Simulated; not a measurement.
# TiSi2N4 monolayer: gap against applied field, fitted and tested on a withheld row

System: TiSi2N4 monolayer, 4 N, 2 Si and 1 Ti in the cell. Cell as run: a = 2.921, b = 2.921, c = 24.873 Å, angles 90.0, 90.0, 120.0°, 7 atoms. From the study “TiSi2N4 monolayer in a perpendicular field”.

Method: plane-wave DFT, PBE-D3(BJ), built-in PAW; response to a field along the normal, atoms held. Semilocal functionals give gaps that are too small, and excitons are not included. The outer anions sit over the metal atoms, one of several polytypes of such layers and not the lowest for every compound.

The smaller of the gaps on the path and on the k-mesh, counted as 0 under 0.03 eV.

The table, with one value held back:

| applied field (V/Å) | gap (eV) |
| --- | --- |
| -0.3 | 1.3540 |
| -0.1 | 1.3642 |
| 0 | 1.3655 |
| 0.1 | ? |
| 0.5 | 1.3346 |

What gap should the row at applied field = 0.1 V/Å hold? Fit a suitable law to the other rows.

**Law.** A field shifts band edges to first order where they sit on different layers and to second order through mixing, so the gap is fitted as a parabola in the field. In symbols, E_g = c0 + c1 F + c2 F², with gap in eV.

**Fit.** Least squares on 4 rows gives c0 = 1.36551, c1 = 7.9228e-4 and c2 = -0.125244.

| applied field (V/Å) | computed | fit | computed − fit |
| --- | --- | --- | --- |
| -0.3 | 1.3540 | 1.35400 | 0.00000 |
| -0.1 | 1.3642 | 1.36418 | 0.00002 |
| 0 | 1.3655 | 1.36551 | -0.00001 |
| 0.5 | 1.3346 | 1.33460 | 0.00000 |

The linear term is 7.9e-4 eV per V/Å and the quadratic one -0.125 eV per (V/Å)².

**Prediction.** At applied field = 0.1 V/Å the law predicts 1.36434 eV. The computed value is 1.3642 eV, 0.00014 below the prediction (under 0.1 % of it). The row lies between fitted rows, so this is an interpolation.

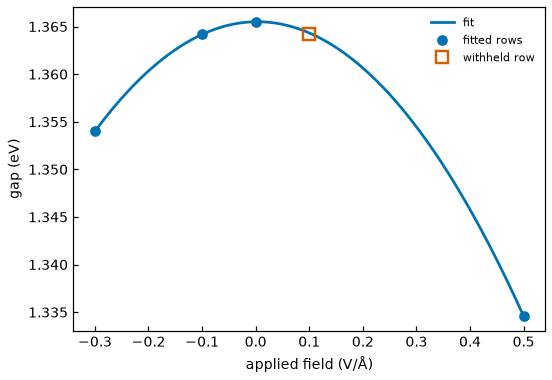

The rows, the fitted law and the withheld row.

Measured cost of this study's runs, whether or not they are used above (PBE-D3(BJ), TiSi2N4, 7 atoms, k-mesh 18×18×1, cutoff 420 eV), all on 2 threads of Intel Xeon 6975P-C (Granite Rapids), shared host:

| run | runs | wall time |
| --- | --- | --- |
| SCF, bands and DOS | 2 | 40 to 49 s each |
| SCF and bands | 3 | 16 to 18 s each |

[Hosts, paths, dates, database ids (printed as entryN), source tags and the programs' standing remarks are cut or masked in the printed files.]

[Maps of the electrostatic potential energy from the program leave out the sawtooth potential of an applied field or a dipole correction, so their vacuum need not be flat; planar profiles and work functions include it.]
